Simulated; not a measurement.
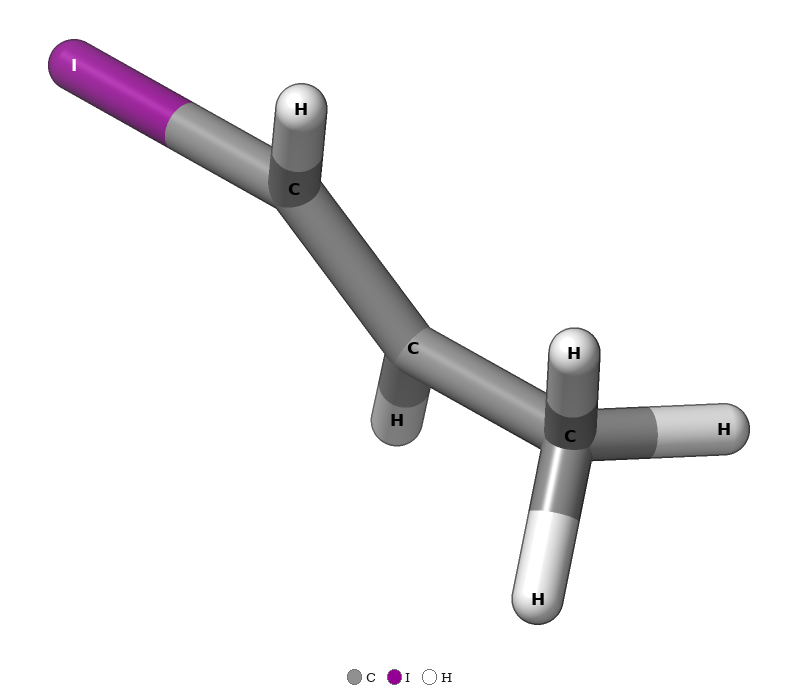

The structure as it stands in the input.

The calculation was set up as follows.

```yaml
crystal:
  periodic: [false, false, false]
  atoms:
    - {symbol: C, position_ang: [-0.009045, 1.229175, -0.033059]}
    - {symbol: C, position_ang: [-0.428660, -0.199290, 0.044510]}
    - {symbol: C, position_ang: [0.419810, -1.212787, -0.008426]}
    - {symbol: I, position_ang: [-0.160828, -3.205024, 0.099289]}
    - {symbol: H, position_ang: [-0.319160, 1.771984, 0.865083]}
    - {symbol: H, position_ang: [-0.484789, 1.726032, -0.884109]}
    - {symbol: H, position_ang: [1.072504, 1.327952, -0.138064]}
    - {symbol: H, position_ang: [-1.492042, -0.396996, 0.149908]}
    - {symbol: H, position_ang: [1.490708, -1.087447, -0.112332]}
basis:
  gaussian: {orbitals: def2-SVP}
hamiltonian: {xc: {name: PBE}, dispersion: d3bj}
md: {timestep: 0.5 fs, n_steps: 20, ensemble: nvt_langevin, temperature: 1000, initial_velocities: maxwell_boltzmann, friction: 0.01, seed: 301}
```

Command:

```sh
dft run in.yaml --threads 4 --pin off --events-out ev --progress --plain --max-ram 10444MiB
```

What the program printed (its end):

```
mean field -11285.06835556 eV, -414.7186127727 hartree, gradient 2.3e-5 eV, S^2 0.000000; 1 other end points of the search recorded, 0 dependent functions left out
the calculation of the forces begins
reference -11285.06838779 eV, -414.7186139573 hartree; 24, 24 occupied and 69, 69 virtual orbitals, 1080 factors
md step    20: t =    10.00 fs  T =   380.4 K  F+E_penalty+E_count = -11285.25559308 eV  E_kin = 0.442478 eV  (29 SCF iters)
Total energy: -11285.25562531 eV, -414.7254948093 hartree
Atom 0 at    -0.005553     1.293858    -0.019650 Å, force     1.878038    -1.017696     2.162049 eV/Å
Atom 1 at    -0.435735    -0.186133     0.058749 Å, force     4.718946     1.223430    -0.626395 eV/Å
Atom 2 at     0.506827    -1.168029    -0.076189 Å, force    -2.445492    -0.141092     0.881657 eV/Å
Atom 3 at    -0.168964    -3.220327     0.104265 Å, force     0.365408     0.410473    -0.057416 eV/Å
Atom 4 at    -0.539682     1.868725     0.770891 Å, force     0.325148    -0.037660     0.098789 eV/Å
Atom 5 at    -0.296705     1.755640    -0.908371 Å, force    -0.951324     0.893253    -2.384977 eV/Å
Atom 6 at     1.154184     1.517868     0.017793 Å, force    -1.807270    -0.673567     0.244762 eV/Å
Atom 7 at    -1.396205    -0.318694     0.423717 Å, force    -2.636659    -0.809625     0.239871 eV/Å
Atom 8 at     1.581767    -1.056735     0.010899 Å, force     0.553206     0.152484    -0.558339 eV/Å
Dipole moment:     0.016554     0.407856     0.041290 e Å
```

Self-consistency was reached.

Cost: the run behind this (9 atoms in its input) needed 19 s of wall time on 4 threads of Arm Neoverse V1. The host was shared with other jobs. The program was a development build.
